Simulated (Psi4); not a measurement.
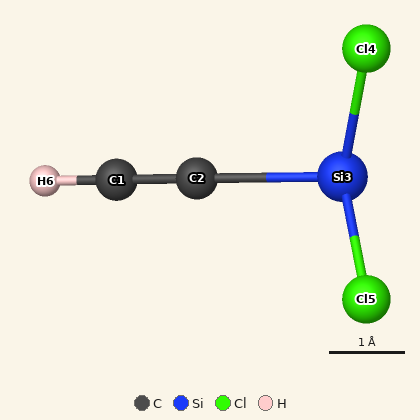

*The input geometry (ball-and-stick view, seen at an oblique angle; atoms are numbered from 1 in the order of the input).*

Bond lengths as drawn: Cl–Si 2.04 Å, C–C 1.21 Å, C–H 1.07 Å and C–Si 2.07 Å.

**C$_{2}$HCl$_{2}$Si: single-point calculation (part 1 of 2)**

C$_{2}$HCl$_{2}$Si, multiplicity 2, computed with B3LYP/def2-SVP, UKS, dispersion D3(BJ) (Psi4 1.11).

Input file (calc.dat):
```
memory 1600 mb

molecule geom {
  0 2
  C      1.478372     0.585372     1.309334
  C      0.675372     0.197272     0.495034
  Si    -0.504400    -0.583800    -1.021800
  Cl    -1.914000    -1.830600    -0.226100
  Cl    -1.406000     0.937000    -2.046300
  H      2.174272     0.936372     2.037234
  symmetry c1
}

set {
  reference uks
}

set reference uhf
set stability_analysis follow
set max_attempts 5
energy("scf/def2-SVP")
set reference uks
set stability_analysis none
set guess read
set guess_mix false

energy("b3lyp-d3bj/def2-SVP")
print_variables()
```

Run on 1 thread of AMD EPYC (Zen 3), 192 GiB of memory available, shared host.

Run as:
```bash
psi4 -i calc.dat -o calc.out -n 1
```

The program's output:
```
Psi4 1.11 release

   => Loading Basis Set <=

    Name: DEF2-SVP
    Role: ORBITAL
    Keyword: BASIS

         ---------------------------------------------------------
                                   SCF
                              UHF Reference
                        1 Threads,   1525 MiB Core
         ---------------------------------------------------------

  ==> Geometry <==

    Molecular point group: c1
    Full point group: C1

    Geometry (in Angstrom), charge = 0, multiplicity = 2:

       Center              X                  Y                   Z               Mass
    ------------   -----------------  -----------------  -----------------  -----------------
         C            2.309562178352     0.888373341304     1.995493836468    12.000000000000
         C            1.506562178352     0.500273341304     1.181193836468    12.000000000000
         SI           0.326790178352    -0.280798658696    -0.335640163532    27.976926534650
         CL          -1.082809821648    -1.527598658696     0.460059836468    34.968852682000
         CL          -0.574809821648     1.240001341304    -1.360140163532    34.968852682000
         H            3.005462178352     1.239373341304     2.723393836468     1.007825032230

  Running in c1 symmetry.

  Rotational constants: A =      0.08125  B =      0.06525  C =      0.03800 [cm^-1]
  Rotational constants: A =   2435.90378  B =   1956.02112  C =   1139.19458 [MHz]
  Nuclear repulsion =  285.457252151040564

  Charge       = 0
  Multiplicity = 2
  Electrons    = 61
  Nalpha       = 31
  Nbeta        = 30

  ==> Algorithm <==

  SCF Algorithm Type is DF.
  DIIS enabled.
  MOM disabled.
  Fractional occupation disabled.
  Guess Type is SAD.
  Energy threshold   = 1.00e-06
  Density threshold  = 1.00e-06
  Integral threshold = 1.00e-12

  ==> Primary Basis <==

  Basis Set: DEF2-SVP
    Blend: DEF2-SVP
    Number of shells: 39
    Number of basis functions: 87
    Number of Cartesian functions: 92
    Spherical Harmonics?: true
    Max angular momentum: 2

   => Loading Basis Set <=

    Name: (DEF2-SVP AUX)
    Role: JKFIT
    Keyword: DF_BASIS_SCF

  ==> Integral Setup <==

  DFHelper Memory: AOs need 0.033 GiB; user supplied 1.118 GiB.
  SCF_SUBTYPE=INCORE selected. In-core MEM_DF algorithm will be used.
  Using in-core AOs.

  ==> MemDFJK: Density-Fitted J/K Matrices <==

    J tasked:                   Yes
    K tasked:                   Yes
    wK tasked:                   No
    Memory [MiB]:              1144
    Algorithm:                 Core
    Schwarz Cutoff:           1E-12
    Mask sparsity (%):       7.6100
    Fitting Condition:        1E-10

   => Auxiliary Basis Set <=

  Basis Set: (DEF2-SVP AUX)
    Blend: DEF2-UNIVERSAL-JKFIT
    Number of shells: 170
    Number of basis functions: 552
    Number of Cartesian functions: 663
    Spherical Harmonics?: true
    Max angular momentum: 4

  Minimum eigenvalue in the overlap matrix is 1.1659706666E-03.
  Reciprocal condition number of the overlap matrix is 2.9045627172E-04.
    Using symmetric orthogonalization.

  ==> Pre-Iterations <==

  SCF Guess: Superposition of Atomic Densities via on-the-fly atomic UHF (no occupation information).

   -------------------------
    Irrep   Nso     Nmo
   -------------------------
     A         87      87
   -------------------------
    Total      87      87
   -------------------------

  ==> Iterations <==

                           Total Energy        Delta E     RMS |[F,P]|

   @DF-UHF iter SAD: -1282.82139681069611   -1.28282e+03   0.00000e+00
   @DF-UHF iter   1: -1283.70778636072282   -8.86390e-01   3.94462e-03 DIIS/ADIIS
   @DF-UHF iter   2: -1283.78152256588351   -7.37362e-02   1.88064e-03 DIIS/ADIIS
   @DF-UHF iter   3: -1283.79951666733064   -1.79941e-02   4.05212e-04 DIIS/ADIIS
   @DF-UHF iter   4: -1283.80132376317056   -1.80710e-03   2.18592e-04 DIIS/ADIIS
   @DF-UHF iter   5: -1283.80163328194476   -3.09519e-04   6.70447e-05 DIIS
   @DF-UHF iter   6: -1283.80169841196539   -6.51300e-05   2.49788e-05 DIIS
   @DF-UHF iter   7: -1283.80170846924329   -1.00573e-05   1.13461e-05 DIIS
   @DF-UHF iter   8: -1283.80171123526043   -2.76602e-06   4.61533e-06 DIIS
   @DF-UHF iter   9: -1283.80171179540093   -5.60141e-07   2.53230e-06 DIIS
   @DF-UHF iter  10: -1283.80171198955964   -1.94159e-07   1.87478e-06 DIIS
   @DF-UHF iter  11: -1283.80171215344330   -1.63884e-07   1.34538e-06 DIIS
   @DF-UHF iter  12: -1283.80171226267430   -1.09231e-07   9.94146e-07 DIIS
  Energy and wave function converged.

    Wavefunction stable under totally symmetric rotations.
    Lowest totally symmetric eigenvalue: 0.016139
    Lowest UHF->UHF stability eigenvalues:
       A 0.016139

    Stability analysis over.

  ==> Post-Iterations <==

   @Spin Contamination Metric:   5.749080195E-03
   @S^2 Expected:                7.500000000E-01
   @S^2 Observed:                7.557490802E-01
   @S   Expected:                5.000000000E-01
   @S   Observed:                5.000000000E-01

    Orbital Energies [Eh]
    ---------------------

    Alpha Occupied:

       1A   -104.813834     2A   -104.813779     3A    -68.890241
       4A    -11.254946     5A    -11.249117     6A    -10.578325
       7A    -10.578296     8A     -8.054057     9A     -8.054028
      10A     -8.050222    11A     -8.050192    12A     -8.049649
      13A     -8.049620    14A     -6.250769    15A     -4.364182
      16A     -4.357904    17A     -4.355936    18A     -1.139705
      19A     -1.110695    20A     -1.017233    21A     -0.752656
      22A     -0.709030    23A     -0.585101    24A     -0.573231
      25A     -0.536253    26A     -0.494379    27A     -0.493702
      28A     -0.475386    29A     -0.421766    30A     -0.412017
      31A     -0.367382

    Alpha Virtual:

      32A      0.114920    33A      0.122263    34A      0.165252
      35A      0.209305    36A      0.214090    37A      0.234765
      38A      0.263116    39A      0.423331    40A      0.438485
      41A      0.478732    42A      0.508598    43A      0.549878
      44A      0.557264    45A      0.614703    46A      0.692437
      47A      0.706107    48A      0.710558    49A      0.730426
      50A      0.763260    51A      0.804574    52A      0.838878
      53A      0.883649    54A      0.888482    55A      0.905790
      56A      1.002068    57A      1.004610    58A      1.012241
      59A      1.012432    60A      1.017157    61A      1.063274
      62A      1.082156    63A      1.094980    64A      1.130689
      65A      1.173851    66A      1.200929    67A      1.222224
      68A      1.240020    69A      1.278300    70A      1.306372
      71A      1.318665    72A      1.412987    73A      1.569159
      74A      1.577100    75A      1.623353    76A      1.635066
      77A      1.806651    78A      1.807058    79A      2.110799
      80A      2.111897    81A      2.236059    82A      2.236411
      83A      2.350187    84A      2.974566    85A      3.034122
      86A      3.039927    87A      3.973211

    Beta Occupied:

       1A   -104.812569     2A   -104.812514     3A    -68.883482
       4A    -11.253299     5A    -11.246312     6A    -10.576957
       7A    -10.576927     8A     -8.050920     9A     -8.050890
      10A     -8.049036    11A     -8.049007    12A     -8.047683
      13A     -8.047654    14A     -6.239528    15A     -4.353574
      16A     -4.351850    17A     -4.344307    18A     -1.128744
      19A     -1.100709    20A     -1.012022    21A     -0.739608
      22A     -0.682034    23A     -0.569641    24A     -0.558287
      25A     -0.509591    26A     -0.487387    27A     -0.482876
      28A     -0.473115    29A     -0.410031    30A     -0.409932

    Beta Virtual:

      31A      0.014900    32A      0.134325    33A      0.145177
      34A      0.187196    35A      0.211631    36A      0.229510
      37A      0.264674    38A      0.276473    39A      0.425452
      40A      0.442945    41A      0.483856    42A      0.548187
      43A      0.579735    44A      0.591393    45A      0.662816
      46A      0.698558    47A      0.716642    48A      0.726568
      49A      0.739138    50A      0.780539    51A      0.815445
      52A      0.841850    53A      0.889796    54A      0.892544
      55A      0.909315    56A      1.006736    57A      1.010291
      58A      1.016175    59A      1.017511    60A      1.024926
      61A      1.072590    62A      1.087700    63A      1.105463
      64A      1.142809    65A      1.179217    66A      1.210403
      67A      1.223887    68A      1.251712    69A      1.284902
      70A      1.311326    71A      1.325572    72A      1.414719
      73A      1.573765    74A      1.579068    75A      1.628499
      76A      1.639365    77A      1.809295    78A      1.809677
      79A      2.114400    80A      2.115616    81A      2.238489
      82A      2.238869    83A      2.353313    84A      2.977965
      85A      3.036569    86A      3.043659    87A      3.975446

    Final Occupation by Irrep:
              A
    DOCC [    30 ]
    SOCC [     1 ]
    NA   [    31 ]
    NB   [    30 ]

  @DF-UHF Final Energy: -1283.80171226267430

   => Energetics <=

    Nuclear Repulsion Energy =            285.4572521510405636
    One-Electron Energy =               -2341.3038627428386462
    Two-Electron Energy =                 772.0448983291240665
    Total Energy =                      -1283.8017122626743003

  UHF NO Occupations:
  HONO-2 :   29  A 1.9994967
  HONO-1 :   30  A 1.9982976
  HONO-0 :   31  A 1.0000000
  LUNO+0 :   32  A 0.0017024
  LUNO+1 :   33  A 0.0005033
  LUNO+2 :   34  A 0.0002522
  LUNO+3 :   35  A 0.0001917

Computation Completed

Properties will be evaluated at   0.000000,   0.000000,   0.000000 [a0]

Properties computed using the SCF density matrix

 Multipole Moments:

 ------------------------------------------------------------------------------------
     Multipole            Electronic (a.u.)      Nuclear  (a.u.)        Total (a.u.)
 ------------------------------------------------------------------------------------

 L = 1.  Multiply by 2.5417464519 to convert [e a0] to [Debye]
 Dipole X            :         -3.8663801            4.3420934            0.4757133
 Dipole Y            :         -1.5330711            1.4190290           -0.1140421
 Dipole Z            :         -3.4096986            3.3697446           -0.0399540
 Magnitude           :                                                    0.4908208

 ------------------------------------------------------------------------------------

	total time  =          9 seconds =       0.15 minutes

   => Loading Basis Set <=

    Name: DEF2-SVP
    Role: ORBITAL
    Keyword: BASIS

   => B3LYP-D3(BJ): Empirical Dispersion <=

        s6 =       1.000000
        s8 =       1.988900
        a1 =       0.398100
        a2 =       4.421100

         ---------------------------------------------------------
                                   SCF
                              UKS Reference
                        1 Threads,   1525 MiB Core
         ---------------------------------------------------------

  ==> Geometry <==

    Molecular point group: c1
    Full point group: C1

    Geometry (in Angstrom), charge = 0, multiplicity = 2:

       Center              X                  Y                   Z               Mass
    ------------   -----------------  -----------------  -----------------  -----------------
         C            2.309562178352     0.888373341304     1.995493836468    12.000000000000
         C            1.506562178352     0.500273341304     1.181193836468    12.000000000000
         SI           0.326790178352    -0.280798658696    -0.335640163532    27.976926534650
         CL          -1.082809821648    -1.527598658696     0.460059836468    34.968852682000
         CL          -0.574809821648     1.240001341304    -1.360140163532    34.968852682000
         H            3.005462178352     1.239373341304     2.723393836468     1.007825032230

  Running in c1 symmetry.

  Rotational constants: A =      0.08125  B =      0.06525  C =      0.03800 [cm^-1]
  Rotational constants: A =   2435.90378  B =   1956.02112  C =   1139.19458 [MHz]
  Nuclear repulsion =  285.457252151040564
```
